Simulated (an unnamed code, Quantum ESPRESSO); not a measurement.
# Thickness dependence of 1T-CaF2, part 2 of 7

What does each added layer of 1T-CaF2 bring in screening, and what does it do to the gap?

Quantum ESPRESSO 7.5; plane-wave DFT, LDA, GBRV ultrasoft pseudopotentials; geometry by the unnamed code with PAW datasets.

So far: The starting structure; Relaxation with the unnamed code, 1 layer.

### 3. SCF with pw.x, 1 layer: no field

The zero-field run is the reference. tefield and dipfield are on already, so that all runs share k-points and boundary.

Level of this step: plane-wave DFT, LDA, GBRV ultrasoft pseudopotentials (Quantum ESPRESSO 7.5).

n1.f0.in

```
&control
  prefix = 'n1.f0'
  outdir = './out'
  pseudo_dir = './pseudo'
  calculation = 'scf'
  tprnfor = .true.
  tefield = .true.
  dipfield = .true.
/
&system
  ibrav = 0
  nat = 3
  ntyp = 2
  ecutwfc = 40
  ecutrho = 200
  occupations = 'smearing'
  smearing = 'fd'
  degauss = 0.004
  edir = 3
  emaxpos = 0.97
  eopreg = 0.04
  eamp = 0.0
  nbnd = 16
/
&electrons
  conv_thr = 1e-09
  mixing_beta = 0.4
  electron_maxstep = 120
  mixing_mode = 'plain'
/
ATOMIC_SPECIES
  F   18.9984  f_lda_v1.4.uspp.F.UPF
  Ca  40.0780  ca_lda_v1.uspp.F.UPF
CELL_PARAMETERS angstrom
  3.60698204679805 0.00000000000000 0.00000000000000
  -1.80349102339902 3.12373808352150 -0.00000000000000
  0.00000000000000 -0.00000000000000 18.83794522950000
ATOMIC_POSITIONS crystal
  F   0.666666666667 0.333333333333 0.449188265228
  Ca  -0.000000000000 -0.000000000000 0.499999992395
  F   0.333333333333 0.666666666667 0.550811742377
K_POINTS automatic
  12 12 1 0 0 0
```

Started as:

```console
$ OMP_NUM_THREADS=1 mpirun -n 4 pw.x -nk 4 -in n1.f0.in > n1.f0.out
```

What it wrote:

```text
Program PWSCF v.7.5 starts
[citation notice left out]

     Parallel version (MPI & OpenMP), running on       4 processor cores
     Number of MPI processes:                 4
     Threads/MPI process:                     1

     MPI processes distributed on     1 nodes
[...]
Current dimensions of program PWSCF are:
     Max number of different atomic species (ntypx) = 10
     Max number of k-points (npk) =  40000
     Max angular momentum in pseudopotentials (lmaxx) =  4
     Presently no symmetry can be used with electric field

     K-points division:     npool     =       4
     Subspace diagonalization in iterative solution of the eigenvalue problem:
     a serial algorithm will be used

     G-vector sticks info
     --------------------
     sticks:   dense  smooth     PW     G-vecs:    dense   smooth      PW
     Sum         649     511    163                68537    48989    9173

     Using Slab Decomposition

     bravais-lattice index     =            0
     lattice parameter (alat)  =       6.8162  a.u.
     unit-cell volume          =    1432.3486 (a.u.)^3
     number of atoms/cell      =            3
     number of atomic types    =            2
     number of electrons       =        24.00
     number of Kohn-Sham states=           16
     kinetic-energy cutoff     =      40.0000  Ry
     charge density cutoff     =     200.0000  Ry
     scf convergence threshold =      1.0E-09
     mixing beta               =       0.4000
     number of iterations used =            8  plain     mixing
     Exchange-correlation= SLA  PZ   NOGX NOGC
                           (   1   1   0   0   0   0   0)

     celldm(1)=   6.816208  celldm(2)=   0.000000  celldm(3)=   0.000000
     celldm(4)=   0.000000  celldm(5)=   0.000000  celldm(6)=   0.000000

     crystal axes: (cart. coord. in units of alat)
               a(1) = (   1.000000   0.000000   0.000000 )
               a(2) = (  -0.500000   0.866025  -0.000000 )
               a(3) = (   0.000000  -0.000000   5.222633 )

     reciprocal axes: (cart. coord. in units 2 pi/alat)
               b(1) = (  1.000000  0.577350  0.000000 )
               b(2) = ( -0.000000  1.154701  0.000000 )
               b(3) = ( -0.000000  0.000000  0.191474 )

     PseudoPot. # 1 for F  read from file:
     ./pseudo/f_lda_v1.4.uspp.F.UPF
     Pseudo is Ultrasoft, Zval =  7.0
     Generated by new atomic code, or converted to UPF format
     Using radial grid of  799 points,  4 beta functions with:
                l(1) =   0
                l(2) =   0
                l(3) =   1
                l(4) =   1
     Q(r) pseudized with  8 coefficients,  rinner =    0.950   0.950   0.950

     PseudoPot. # 2 for Ca read from file:
     ./pseudo/ca_lda_v1.uspp.F.UPF
     Pseudo is Ultrasoft + core correction, Zval = 10.0
     Generated by new atomic code, or converted to UPF format
     Using radial grid of  845 points,  6 beta functions with:
                l(1) =   0
                l(2) =   0
                l(3) =   1
                l(4) =   1
                l(5) =   2
                l(6) =   2
     Q(r) pseudized with  8 coefficients,  rinner =    1.500   1.500   1.500
                                                       1.500   1.500

     atomic species   valence    mass     pseudopotential
     F                 7.00    18.99840     F ( 1.00)
     Ca               10.00    40.07800     Ca( 1.00)

     No symmetry found

   Cartesian axes

     site n.     atom                  positions (alat units)
         1        F      tau(   1) = (   0.5000000   0.2886751   2.3459457  )
         2        Ca     tau(   2) = (   0.0000000  -0.0000000   2.6113167  )
         3        F      tau(   3) = (  -0.0000000   0.5773503   2.8766879  )

     number of k points=    74  Fermi-Dirac smearing, width (Ry)=  0.0040
                       cart. coord. in units 2pi/alat
        k(    1) = (   0.0000000   0.0000000   0.0000000), wk =   0.0138889
        k(    2) = (   0.0000000   0.0962250   0.0000000), wk =   0.0277778
        k(    3) = (   0.0000000   0.1924501   0.0000000), wk =   0.0277778
        k(    4) = (   0.0000000   0.2886751   0.0000000), wk =   0.0277778
        k(    5) = (   0.0000000   0.3849002   0.0000000), wk =   0.0277778
        k(    6) = (   0.0000000   0.4811252   0.0000000), wk =   0.0277778
        k(    7) = (   0.0000000  -0.5773503   0.0000000), wk =   0.0138889
        k(    8) = (   0.0833333   0.0481125   0.0000000), wk =   0.0277778
        k(    9) = (   0.0833333   0.1443376   0.0000000), wk =   0.0277778
        k(   10) = (   0.0833333   0.2405626   0.0000000), wk =   0.0277778
[...]
k(   74) = (  -0.5000000  -0.8660254   0.0000000), wk =   0.0138889

     Dense  grid:    68537 G-vectors     FFT dimensions: (  32,  32, 162)

     Smooth grid:    48989 G-vectors     FFT dimensions: (  27,  27, 144)

     Initial potential from superposition of free atoms

     starting charge      23.9953, renormalised to      24.0000

     negative rho (up, down):  2.823E-04 0.000E+00

     Adding external electric field

     Computed dipole along edir(3) :
        Dipole               -0.0000 Ry au,         -0.0000 Debye
        Dipole field         -0.0000 Ry au,

        Potential amp.        0.0000 Ry
        Total length         34.1746 bohr

     Starting wfcs are   18 randomized atomic wfcs

     Self-consistent Calculation

     iteration #  1     ecut=    40.00 Ry     beta= 0.40
     Davidson diagonalization with overlap
     ethr =  1.00E-02,  avg # of iterations =  2.0

     negative rho (up, down):  5.661E-05 0.000E+00

     Adding external electric field

     Computed dipole along edir(3) :
        Dipole               -0.0000 Ry au,         -0.0001 Debye
        Dipole field         -0.0000 Ry au,

        Potential amp.        0.0000 Ry
        Total length         34.1746 bohr

     total energy              =    -172.43963797 Ry
     estimated scf accuracy    <       0.41366874 Ry

     iteration #  2     ecut=    40.00 Ry     beta= 0.40
[...]
negative rho (up, down):  2.387E-05 0.000E+00

[...]
Dipole               -0.0000 Ry au,         -0.0000 Debye
[...]
total energy              =    -172.53714846 Ry
     estimated scf accuracy    <       0.03761545 Ry

     iteration #  3     ecut=    40.00 Ry     beta= 0.40
[...]
negative rho (up, down):  1.247E-04 0.000E+00

[...]
Dipole               -0.0000 Ry au,         -0.0001 Debye
[...]
total energy              =    -172.53663691 Ry
     estimated scf accuracy    <       0.00916950 Ry

     iteration #  4     ecut=    40.00 Ry     beta= 0.40
[...]
negative rho (up, down):  1.654E-04 0.000E+00

[...]
Dipole               -0.0000 Ry au,         -0.0000 Debye
[...]
total energy              =    -172.53701823 Ry
     estimated scf accuracy    <       0.00200807 Ry

     iteration #  5     ecut=    40.00 Ry     beta= 0.40
[...]
c_bands:  1 eigenvalues not converged
[...]
negative rho (up, down):  1.995E-04 0.000E+00

[...]
Dipole                0.0000 Ry au,          0.0000 Debye
[...]
total energy              =    -172.53758771 Ry
     estimated scf accuracy    <       0.00176342 Ry

     iteration #  6     ecut=    40.00 Ry     beta= 0.40
[...]
negative rho (up, down):  2.210E-04 0.000E+00

[...]
Dipole               -0.0000 Ry au,         -0.0000 Debye
[...]
total energy              =    -172.53786028 Ry
     estimated scf accuracy    <       0.00002053 Ry

     iteration #  7     ecut=    40.00 Ry     beta= 0.40
[...]
negative rho (up, down):  2.322E-04 0.000E+00

[...]
Dipole                0.0000 Ry au,          0.0000 Debye
[...]
total energy              =    -172.53787168 Ry
     estimated scf accuracy    <       0.00000164 Ry

     iteration #  8     ecut=    40.00 Ry     beta= 0.40
[...]
negative rho (up, down):  2.396E-04 0.000E+00

[...]
Dipole               -0.0000 Ry au,         -0.0000 Debye
[...]
total energy              =    -172.53787194 Ry
     estimated scf accuracy    <       0.00000011 Ry

     iteration #  9     ecut=    40.00 Ry     beta= 0.40
[...]
negative rho (up, down):  2.437E-04 0.000E+00

[...]
Dipole                0.0000 Ry au,          0.0000 Debye
[...]
total energy              =    -172.53787197 Ry
     estimated scf accuracy    <          1.8E-09 Ry

     iteration # 10     ecut=    40.00 Ry     beta= 0.40
[...]
negative rho (up, down):  2.462E-04 0.000E+00

[...]
Dipole                0.0000 Ry au,          0.0000 Debye
[...]
total energy              =    -172.53787197 Ry
     estimated scf accuracy    <          3.1E-09 Ry

     iteration # 11     ecut=    40.00 Ry     beta= 0.40
[...]
negative rho (up, down):  2.477E-04 0.000E+00

[...]
Dipole                0.0000 Ry au,          0.0000 Debye
[...]
total energy              =    -172.53787197 Ry
     estimated scf accuracy    <          1.6E-09 Ry

     iteration # 12     ecut=    40.00 Ry     beta= 0.40
[...]
negative rho (up, down):  2.499E-04 0.000E+00

[...]
Dipole                0.0000 Ry au,          0.0000 Debye
[...]
End of self-consistent calculation

          k = 0.0000 0.0000 0.0000 (  6083 PWs)   bands (ev):

   -42.3139 -25.8373 -25.7201 -23.4479 -23.4479 -23.0919  -8.2097  -8.2097
    -8.0434  -7.0517  -7.0413  -7.0413   0.1898   1.4954   2.1094   2.3992

          k = 0.0000 0.0962 0.0000 (  6084 PWs)   bands (ev):

   -42.3106 -25.8227 -25.7740 -23.4542 -23.3926 -23.1192  -8.2029  -8.1802
    -8.0335  -7.1019  -7.0631  -7.0195   0.3339   1.5531   2.3323   2.4537

          k = 0.0000 0.1925 0.0000 (  6090 PWs)   bands (ev):

   -42.3016 -25.9168 -25.7731 -23.4713 -23.2932 -23.1555  -8.1804  -8.0977
    -8.0243  -7.2282  -7.1239  -6.9482   0.7224   1.6810   2.2710   2.6060

          k = 0.0000 0.2887 0.0000 (  6120 PWs)   bands (ev):

   -42.2891 -26.0847 -25.7064 -23.4946 -23.3652 -23.0226  -8.1940  -8.0166
    -7.9781  -7.2967  -7.2124  -6.8900   1.2401   1.7290   2.4428   2.8225

          k = 0.0000 0.3849 0.0000 (  6138 PWs)   bands (ev):

   -42.2767 -26.2351 -25.6331 -23.5178 -23.4881 -22.8619  -8.3281  -7.9269
    -7.8418  -7.3159  -7.2586  -6.8870   1.6470   1.7594   2.7608   3.0512

          k = 0.0000 0.4811 0.0000 (  6140 PWs)   bands (ev):

   -42.2675 -26.3367 -25.5744 -23.5853 -23.5346 -22.7498  -8.4639  -7.8165
    -7.7100  -7.4226  -7.1729  -6.9441   1.6246   1.9925   3.1464   3.2283

[...]
the Fermi energy is    -1.5318 ev

!    total energy              =    -172.53787197 Ry
     estimated scf accuracy    <          4.3E-11 Ry
     smearing contrib. (-TS)   =      -0.00000000 Ry
     internal energy E=F+TS    =    -172.53787197 Ry

     The total energy is F=E-TS. E is the sum of the following terms:
     one-electron contribution =    -833.86432644 Ry
     hartree contribution      =     420.40254287 Ry
     xc contribution           =     -30.15648769 Ry
     ewald contribution        =     271.08039929 Ry
     electric field correction =       0.00000000 Ry

     convergence has been achieved in  12 iterations

     negative rho (up, down):  2.499E-04 0.000E+00

     Forces acting on atoms (cartesian axes, Ry/au):

     atom    1 type  1   force =    -0.00000002    0.00000001    0.01900535
     atom    2 type  2   force =     0.00000004   -0.00000001    0.00000008
     atom    3 type  1   force =    -0.00000002   -0.00000000   -0.01900543

     Total force =     0.026878     Total SCF correction =     0.000012

[...]
=------------------------------------------------------------------------------=
   JOB DONE.
=------------------------------------------------------------------------------=
[key lines of the parts left out:]
Dipole field          0.0000 Ry au,
```

This step gave:

```
free energy                          : -2347.4973 eV
Fermi energy                         : -1.532 eV
dipole along the normal              : 0 e·Å
valence top, on the run's zero       : -6.865 eV
conduction bottom, on the run's zero : 0.1898 eV
gap by band count                    : 7.054 eV
```

The run needed 12 iterations to bring the estimated error under 1e-09 Ry; the largest force on any atom, held or free, is 0.49 eV/Å.

### 4. Electrostatic potential, 1 layer

plot_num = 11 writes the bare and Hartree potential. It leaves out exchange and correlation, which fade slowly, so it flattens close to the surface.

n1.f0.pot.in

```
&inputpp
  prefix = 'n1.f0'
  outdir = './out'
  filplot = 'n1.f0.pot.dat'
  plot_num = 11
/
```

Started as:

```console
$ OMP_NUM_THREADS=1 mpirun -n 4 pp.x -in n1.f0.pot.in > n1.f0.pot.out
```

What it wrote:

```text
[banner, memory and clock lines left out]
Program POST-PROC v.7.5 starts

          URL

     ./out/n1.f0.save/

     IMPORTANT: XC functional enforced from input :
     Exchange-correlation= PZ
                           (   1   1   0   0   0   0   0)
     Any further DFT definition will be discarded
     Please, verify this is what you really want

     negative rho (up, down):  2.499E-04 0.000E+00

     Adding external electric field

     Computed dipole along edir(3) :
        Dipole                0.0000 Ry au,          0.0000 Debye
        Dipole field          0.0000 Ry au,

        Potential amp.       -0.0000 Ry
        Total length         34.1746 bohr

     Calling punch_plot, plot_num =  11

     Adding external electric field

     Computed dipole along edir(3) :
        Dipole                0.0000 Ry au,          0.0000 Debye
        Dipole field          0.0000 Ry au,

        Potential amp.       -0.0000 Ry
        Total length         34.1746 bohr

     Writing data to file  n1.f0.pot.dat
     Message from routine chdens:
     namelist plot not found or invalid, exiting
```

This step gave:

| Item | Value |
| --- | --- |
| slope of the potential above | 7.82e-6 eV/Å |
| upper vacuum line continued to the top atoms, over the valence top | 9.161 eV |
| slope of the potential below | -1.99e-5 eV/Å |
| lower vacuum line continued to the bottom atoms, over the valence top | 9.161 eV |
| vacuum level at the upper face over the valence top of the mesh | 9.161 eV |
| vacuum level at the lower face over the valence top of the mesh | 9.162 eV |

Electrostatic potential energy of an electron, with the sawtooth; zero at the highest filled level of the SCF mesh. Table of potential energy, planar mean by z:

```csv
z (Å),"potential energy, planar mean (eV)"
0,9.16
2,9.16
4,9.16
6,9.16
8,5.64
10,-2.44
12,9.12
14,9.16
16,9.16
18,9.16
```

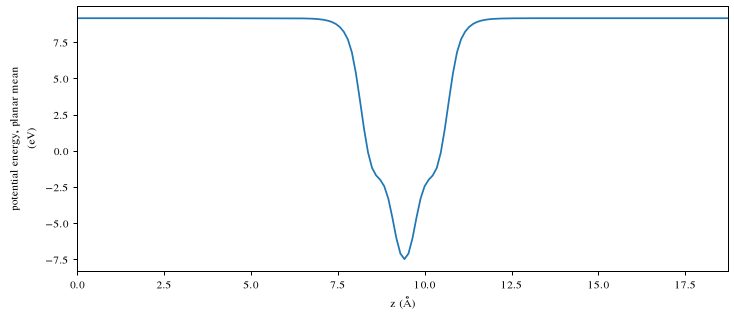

Potential energy, planar mean, plotted against z.

### 5. Self-consistent run, 1 layer: field 0.1 V/Å

eamp is the field in Hartree atomic units (1 a.u. = 51.42 V/Å). With dipfield on, it is the field in the vacuum beside an isolated sheet. The run starts from the density of the one before.

n1.f1.in is the input of step 3 with these lines changed:

```diff
@@ -1,3 +1,3 @@
 &control
-  prefix = 'n1.f0'
+  prefix = 'n1.f1'
   outdir = './out'
@@ -21,3 +21,3 @@
   eopreg = 0.04
-  eamp = 0.0
+  eamp = 0.00194469
   nbnd = 16
@@ -29,2 +29,3 @@
   mixing_mode = 'plain'
+  startingpot = 'file'
 /
```

Started as:

```console
$ cp -r out/n1.f0.save out/n1.f1.save
$ OMP_NUM_THREADS=1 mpirun -n 4 pw.x -nk 4 -in n1.f1.in > n1.f1.out
```

What it wrote:

```text
[banner, memory and clock lines left out]
Program PWSCF v.7.5 starts
[...]
number of electrons       =        24.00
     number of Kohn-Sham states=           16
     kinetic-energy cutoff     =      40.0000  Ry
     charge density cutoff     =     200.0000  Ry
[...]
number of k points=    74  Fermi-Dirac smearing, width (Ry)=  0.0040
[...]
Dense  grid:    68537 G-vectors     FFT dimensions: (  32,  32, 162)
[...]
The initial density is read from file :
[...]
negative rho (up, down):  2.499E-04 0.000E+00
[...]
Starting wfcs are   18 randomized atomic wfcs
[...]
negative rho (up, down):  2.499E-04 0.000E+00
[...]
estimated scf accuracy    <       0.00015479 Ry
[...]
negative rho (up, down):  2.499E-04 0.000E+00
[...]
estimated scf accuracy    <       0.00001021 Ry
[...]
negative rho (up, down):  2.499E-04 0.000E+00
[...]
estimated scf accuracy    <       0.00000053 Ry
[...]
negative rho (up, down):  2.499E-04 0.000E+00
[...]
estimated scf accuracy    <       0.00000008 Ry
[...]
negative rho (up, down):  2.499E-04 0.000E+00
[...]
estimated scf accuracy    <          6.3E-09 Ry
[...]
negative rho (up, down):  2.499E-04 0.000E+00
[...]
estimated scf accuracy    <          5.6E-09 Ry
[...]
negative rho (up, down):  2.499E-04 0.000E+00
[...]
Computed dipole along edir(3) :
        Dipole                0.0246 Ry au,          0.0624 Debye
        Dipole field          0.0002 Ry au,
        E field amplitude [Ha a.u.]:  1.9447E-03
        Potential amp.        0.1182 Ry
        Total length         34.1746 bohr
[...]
the Fermi energy is    -1.5233 ev
!    total energy              =    -172.53791976 Ry
     estimated scf accuracy    <          9.5E-11 Ry
     smearing contrib. (-TS)   =      -0.00000000 Ry
     internal energy E=F+TS    =    -172.53791976 Ry
[...]
one-electron contribution =    -833.86391658 Ry
     hartree contribution      =     420.40215554 Ry
     xc contribution           =     -30.15646777 Ry
     ewald contribution        =     271.08039929 Ry
     electric field correction =      -0.00009025 Ry
     convergence has been achieved in   7 iterations
     negative rho (up, down):  2.499E-04 0.000E+00
[...]
Total force =     0.027240     Total SCF correction =     0.000057
[...]
```

Read from the output:

```
free energy                          : -2347.4980 eV
Fermi energy                         : -1.523 eV
dipole along the normal              : 0.01299 e·Å
valence top, on the run's zero       : -6.847 eV
conduction bottom, on the run's zero : 0.1933 eV
gap by band count                    : 7.040 eV
```

### 6. Electrostatic potential, 1 layer

n1.f1.pot.in

```
&inputpp
  prefix = 'n1.f1'
  outdir = './out'
  filplot = 'n1.f1.pot.dat'
  plot_num = 11
/
```

Started as:

```console
$ OMP_NUM_THREADS=1 mpirun -n 4 pp.x -in n1.f1.pot.in > n1.f1.pot.out
```

This step gave:

```
slope of the potential above                                          : 0.1000 eV/Å
upper vacuum line continued to the top atoms, over the valence top    : 9.151 eV
slope of the potential below                                          : 0.09998 eV/Å
lower vacuum line continued to the bottom atoms, over the valence top : 9.169 eV
```

The slope in the vacuum is 0.100 eV/Å for an applied 0.10 V/Å, as it should be.

[end of part 2 of 7]

[Logs are printed without paths, hosts, clocks, repeated set-up lines and the standing remarks that a program may print on its own settings, such as how far it seeks lower states.]

[Hosts, paths, dates, database ids (printed as entryN), source tags and the programs' standing remarks are cut or masked in the printed files.]

[Maps of the electrostatic potential energy from the unnamed code leave out the sawtooth potential of an applied field or a dipole correction, so their vacuum need not be flat; planar profiles and work functions include it.]
